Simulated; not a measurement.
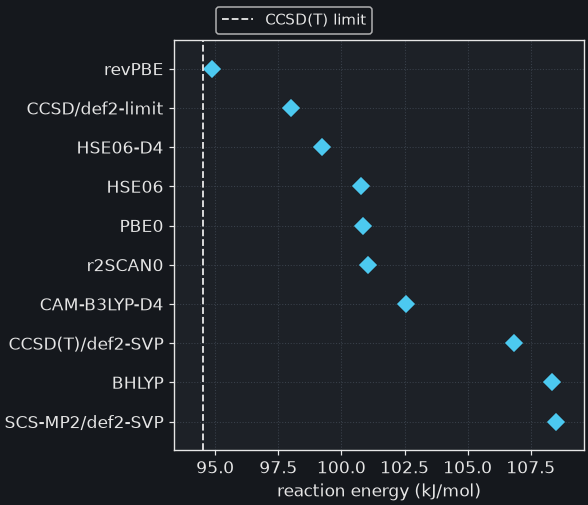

Electronic reaction energy of GeH₄Se ([GeH3][SeH]) + C₂H₅AlF₂O ([OH][Al]([F])[CH2]CF) → CH₄AlFOSe ([OH][Al]([F])[CH2][SeH]) + CH₅FGe (F[CH2][GeH3]) (SMILES in brackets) at several levels (functionals in def2-TZVPP unless a basis is named), isolated molecules at PBE0-D4 triple-zeta geometries, minima by their frequencies, no zero-point or thermal terms. The line is frozen-core CCSD(T) at the basis limit (MP2 extrapolated from triple and quadruple zeta, plus CCSD(T) less MP2 in a smaller set). No dispersion term is added to revPBE, HSE06, PBE0, r2SCAN0 and BHLYP. The distance of CCSD(T)/def2-SVP and SCS-MP2/def2-SVP to the limit includes basis error.

Question: What range do the values span, the line included?

Answer: From 94.5 kJ/mol (CCSD(T) limit) to 108.5 kJ/mol (SCS-MP2/def2-SVP).

Question: What do zero-point energy and temperature add?

Answer: Zero-point change −4.2 kJ/mol; at 298.15 K and 1 bar the CCSD(T) limit plus thermal terms gives an enthalpy of reaction of 90.3 and a free energy of 92.5 kJ/mol (harmonic PBE0-D4 modes, ideal gas).

Caveats: no scalar relativity up to krypton; outer-core shells are correlated without core-valence functions, which makes the correlated values less sure; one conformer of each flexible molecule.
